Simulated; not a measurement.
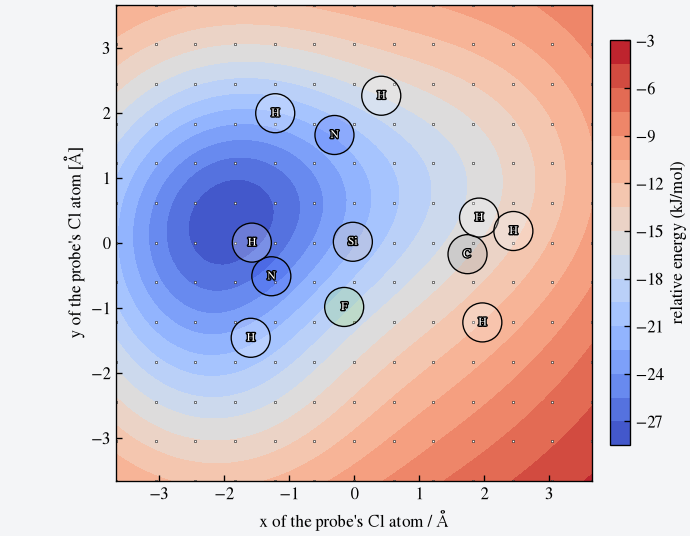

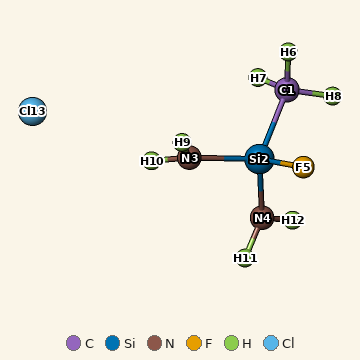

Energy landscape of CH₇FN₂Si (SMILES C[Si](N)(N)F) with the probe Cl-. The probe is moved over a plane parallel to the molecule's main plane, 4.94 Å above it. First axis: x of the probe's Cl atom. Second axis: y of the probe's Cl atom. Nothing is relaxed (molecule and probe rigid). The scan uses a 13 × 13 grid. Points are written as (first, second). Energies are in kJ/mol, from molecule and probe far apart, each relaxed in its own basis (no counterpoise correction). Level of theory: RHF/def2-SVPD.

Drawn: filled contours, dots at the grid points, labelled circles for the molecule's atoms, projected on the plane. Between grid points the surface is interpolated. The second picture is the structure at the lowest point.

Q: Describe this landscape.

A: The lowest grid point is at (−1.83 Å, 0.61 Å) [nearest 1 H at 3.17 Å], −28.0 kJ/mol from molecule and probe far apart, each relaxed in its own basis (no counterpoise correction). It is the only kind of minimum in the scanned range. The highest grid point, (3.66 Å, −3.66 Å), lies 23.6 kJ/mol above the lowest. Fitted over the points near the minimum, the curvatures are about 0.049 and 0.073 eV/Å² along the soft and the stiff direction.

The values on the grid:

```
y of the probe's Cl atom ↓, x of the probe's Cl atom →  −3.66  −3.05  −2.44  −1.83  −1.22  −0.61   0.00   0.61   1.22   1.83   2.44   3.05   3.66
                                                  3.66  −10.5  −11.4  −12.0  −12.3  −12.2  −11.9  −11.4  −11.0  −10.5  −10.0   −9.4   −8.7   −7.8
                                                  3.05  −12.4  −13.7  −14.6  −15.1  −14.9  −14.4  −13.7  −13.0  −12.4  −11.7  −10.8   −9.8   −8.7
                                                  2.44  −14.5  −16.4  −17.9  −18.6  −18.4  −17.6  −16.5  −15.4  −14.5  −13.5  −12.4  −11.0   −9.5
                                                  1.83  −16.8  −19.5  −21.6  −22.5  −22.2  −20.9  −19.3  −17.7  −16.4  −15.1  −13.7  −12.1  −10.3
                                                  1.22  −19.0  −22.3  −24.9  −26.0  −25.4  −23.5  −21.4  −19.4  −17.7  −16.1  −14.5  −12.6  −10.7
                                                  0.61  −20.4  −24.2  −27.0  −28.0  −26.9  −24.6  −22.1  −19.8  −17.9  −16.2  −14.5  −12.6  −10.6
                                                  0.00  −20.9  −24.6  −27.2  −27.8  −26.4  −23.8  −21.2  −18.9  −17.0  −15.3  −13.6  −11.8  −10.0
                                                 −0.61  −20.2  −23.6  −25.7  −25.9  −24.2  −21.7  −19.3  −17.2  −15.5  −13.9  −12.4  −10.7   −9.1
                                                 −1.22  −18.8  −21.6  −23.2  −23.1  −21.5  −19.3  −17.1  −15.3  −13.7  −12.3  −11.0   −9.5   −8.1
                                                 −1.83  −16.8  −19.1  −20.4  −20.3  −19.0  −17.0  −15.1  −13.4  −12.1  −10.8   −9.6   −8.3   −7.1
                                                 −2.44  −14.8  −16.6  −17.6  −17.6  −16.5  −14.9  −13.3  −11.8  −10.6   −9.4   −8.3   −7.2   −6.1
                                                 −3.05  −12.7  −14.1  −14.9  −14.9  −14.1  −12.9  −11.5  −10.3   −9.1   −8.1   −7.1   −6.2   −5.2
                                                 −3.66  −10.6  −11.7  −12.3  −12.4  −11.8  −10.9   −9.8   −8.7   −7.7   −6.8   −6.0   −5.2   −4.4
```

The input of one point:

```yaml
crystal:
  periodic: [false, false, false]
  atoms:
    - { symbol: C, position_ang: [1.744425, -0.174207, 0.58651] }
    - { symbol: Si, position_ang: [-0.018748, 0.016163, 0.007036] }
    - { symbol: "N", position_ang: [-1.272083, -0.514019, 1.043295] }
    - { symbol: "N", position_ang: [-0.301402, 1.658049, -0.368968] }
    - { symbol: F, position_ang: [-0.152191, -0.985986, -1.267873] }
    - { symbol: H, position_ang: [1.972223, -1.223857, 0.782223] }
    - { symbol: H, position_ang: [1.921835, 0.387856, 1.50571] }
    - { symbol: H, position_ang: [2.449272, 0.181613, -0.169334] }
    - { symbol: H, position_ang: [-1.589077, -1.460079, 1.05533] }
    - { symbol: H, position_ang: [-1.571544, 0.003428, 1.841491] }
    - { symbol: H, position_ang: [-1.21234, 1.992678, -0.60481] }
    - { symbol: H, position_ang: [0.418057, 2.261532, -0.707368] }
    - { symbol: Cl, position_ang: [-1.83, 0.61, 4.94] }
total_charge: -1
basis:
  gaussian: { orbitals: def2-SVPD }
hamiltonian:
  xc: hf
output:
  forces: true
```

Each point was launched as `dft run input.yaml --threads 1 --pin off --max-ram 2560MiB --backend cpu --events-out ev --progress --plain --runs-dir out`. Time for the 169 points that were run: 55 min on 1 thread of Arm Neoverse N1 (shared host).
